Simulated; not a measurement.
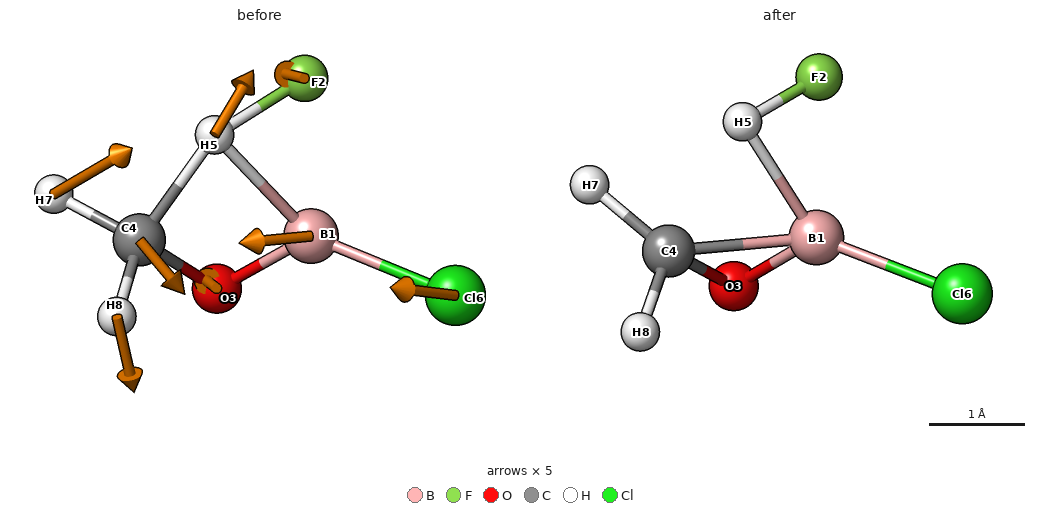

The structure of CH$_{3}$BClFO (coarse preliminary run) before (left) and after (right) a saddle-point search, at one scale. The orange arrows give the displacements, magnified 5 times.

A ball-and-stick model, seen face on.

The reaction that was planned forms F2–H5, B1–C4 and breaks B1–F2, C4–H5 (atoms numbered from 1 in input order).

Theory: RKS PBE0-D4/def2-SVP.

> What changed between the two?

The search converged after 9 steps with a largest force component of 0.0014 eV/Å and a curvature of −8.28 eV/Å² along the mode that it followed. The largest move after the best rigid fit is that of H7, 0.28 Å. Largest moves by element: H 0.28 Å, Cl 0.20 Å, B 0.18 Å, C 0.15 Å, F 0.14 Å, O 0.13 Å. Near-neighbour distances that change, for instance: B1–C4 1.864 → 1.601 Å, C4–H5 1.390 → 1.584 Å, F2–H5 1.218 → 1.080 Å, B1–H5 1.647 → 1.558 Å. Bond angles that change, for instance: B1–O3–C4 83.1° → 69.3°, O3–C4–H8 110.8° → 114.4°, O3–C4–H7 108.7° → 111.5°.

Cost: the run behind this (8 atoms in its input) took 25 s on 4 threads (processor not recorded). The program was a development build.
